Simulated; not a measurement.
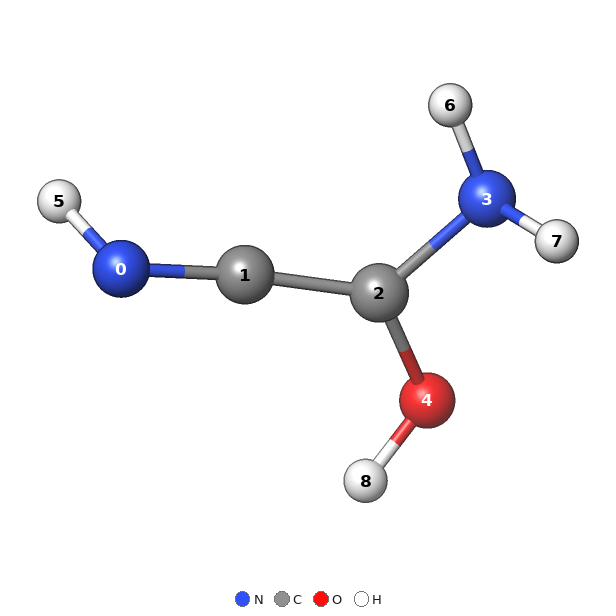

Starting geometry of the run. Atoms are numbered from 0, in the order of the input.

The calculation was set up as follows.

```yaml
crystal:
  periodic: [false, false, false]
  atoms:
    - {symbol: N, position_ang: [0.060390, 2.088773, -0.524327]}
    - {symbol: C, position_ang: [-0.039375, 0.921133, -0.136449]}
    - {symbol: C, position_ang: [0.028886, -0.321864, 0.281969]}
    - {symbol: N, position_ang: [-0.110412, -1.439530, -0.544745]}
    - {symbol: O, position_ang: [0.120601, -0.665336, 1.607633]}
    - {symbol: H, position_ang: [-0.844760, 2.534827, -0.702376]}
    - {symbol: H, position_ang: [-0.457920, -1.209471, -1.462720]}
    - {symbol: H, position_ang: [0.740447, -1.985903, -0.610847]}
    - {symbol: H, position_ang: [0.590744, 0.031171, 2.074763]}
basis:
  gaussian: {orbitals: "6-31G*"}
hamiltonian: {xc: {name: r2SCAN}, dispersion: d3bjatm}
md: {timestep: 0.5 fs, n_steps: 50, ensemble: nvt_langevin, temperature: 1000, initial_velocities: maxwell_boltzmann, friction: 0.01, seed: 447}
```

It was started with:

```sh
dft run in.yaml --threads 2 --pin off --events-out ev --progress --plain --max-ram 4352MiB
```

Output (its end):

```
mean field -7159.05768109 eV, -263.0905171964 hartree, gradient 1.1e-5 eV, S^2 0.000000; 1 other end points of the search recorded, 0 dependent functions left out
the calculation of the forces begins
reference -7159.05768665 eV, -263.0905174006 hartree; 19, 19 occupied and 64, 64 virtual orbitals, 997 factors
md step    50: t =    25.00 fs  T =   696.6 K  F+E_penalty+E_count = -7159.10075629 eV  E_kin = 0.810350 eV  (51 SCF iters)
Total energy: -7159.10076185 eV, -263.0921003851 hartree
Atom 0 at     0.189170     2.043340    -0.628247 Å, force     0.030876     0.516644     0.501075 eV/Å
Atom 1 at     0.043727     0.940346    -0.074739 Å, force    -0.732157     0.265097    -0.490077 eV/Å
Atom 2 at    -0.201176    -0.319255     0.347833 Å, force     2.461469     0.925353     1.936243 eV/Å
Atom 3 at    -0.112028    -1.380820    -0.527369 Å, force    -0.495956    -1.312166    -0.005641 eV/Å
Atom 4 at     0.089008    -0.652820     1.719412 Å, force    -0.605904     0.221969    -1.397133 eV/Å
Atom 5 at    -0.596825     2.710164    -0.830847 Å, force     0.216854    -1.103192     0.081926 eV/Å
Atom 6 at    -0.440632    -1.033665    -1.391067 Å, force    -0.563142    -0.148281    -1.462052 eV/Å
Atom 7 at     0.770367    -1.900849    -0.677932 Å, force    -0.254487     0.748046     0.620573 eV/Å
Atom 8 at     0.637799     0.089045     2.020603 Å, force    -0.057551    -0.113469     0.215086 eV/Å
Dipole moment:     0.065531     0.193826    -0.277773 e Å
```

The calculation finished and met its thresholds.

The run behind this (9 atoms in its input) took 97 s of wall time on 2 threads of Arm Neoverse V2. The host was shared, so the time is rough. The program was a development build.
